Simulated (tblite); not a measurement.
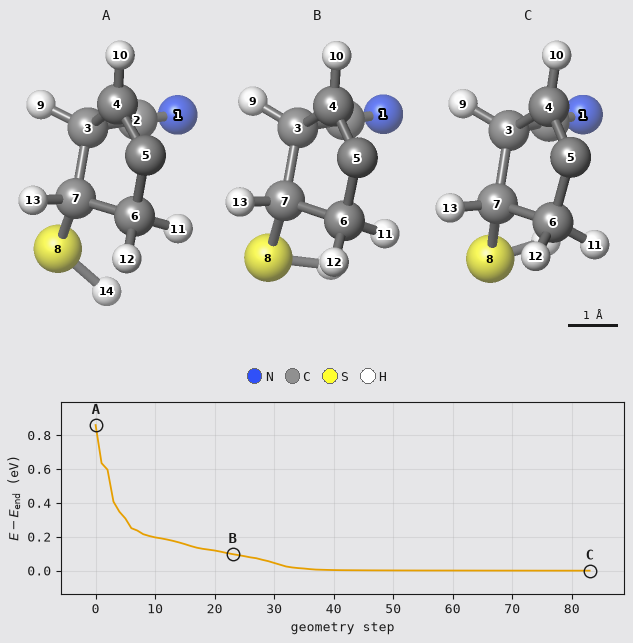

Frames of a relaxation of C6H6NS (multiplicity 2), marked on the history of the run. A ball-and-stick model, seen from a free direction.

Level of theory: GFN2-xTB geometry optimisation, gas phase (tblite). 

### Describe the path.

The largest move after the best rigid fit is that of H14, 1.09 Å. Largest moves by element: H 1.09 Å, N 0.41 Å, S 0.30 Å, C 0.28 Å. Near-neighbour distances that change, for instance: C6–C7 1.491 → 1.557 Å, C3–C4 1.484 → 1.545 Å, C3–C7 1.495 → 1.553 Å, S8–H14 1.389 → 1.333 Å. Among the angles between lasting bonds that change: C7–S8–H14 117.2° → 96.8°, C5–C4–H10 120.1° → 130.0°, C3–C4–H10 130.7° → 121.0°. Among other motions, torsion angles change about C7–S8 by about 55°. Over 83 geometry steps the energy falls by 0.861 eV. From step 0 to 23: H14 moves most (0.61 Å), energy −0.763 eV. From step 23 to 83: H14 moves most (0.58 Å), energy −0.098 eV.

Run time: the GFN2-xTB geometry optimisation behind this (14 atoms in its input) took 0.41 s (wall time) on one thread of Arm Neoverse V2, with a peak memory of 0.18 GiB. The host was shared with other jobs, which can slow a run.
